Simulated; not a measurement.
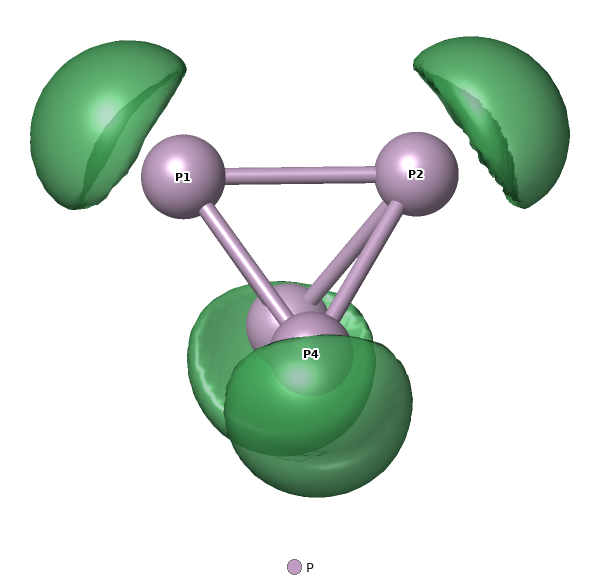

The picture shows: P$_{4}$. Isosurface of the ELF at 0.9 (green), seen across its widest extent. Core shells and regions of very low density are left out.

Geometry: B3LYP-D4/def2-TZVP.

Computed with RKS PBE0-D4/def2-TZVP.

```xyz
4

P    -1.3061    0.3149    0.1236
P     0.7292    0.7701    0.8340
P     0.3960    0.2146   -1.2718
P     0.1810   -1.2996    0.3142
```

### What do the ELF domains correspond to?

The surface consists of four lobes on P, pointing away from the bonds (lone pairs).

Values along some short contacts:
P–P (2.20 Å): the ELF peaks at about 0.75 between the atoms.

Run time: a run of the PBE0-D4/def2-TZVP single point behind this (4 atoms in its input) needed 2.4 s (wall time) on 4 threads of Arm Neoverse V1. The host was shared, so the time is rough. The program was a development build.
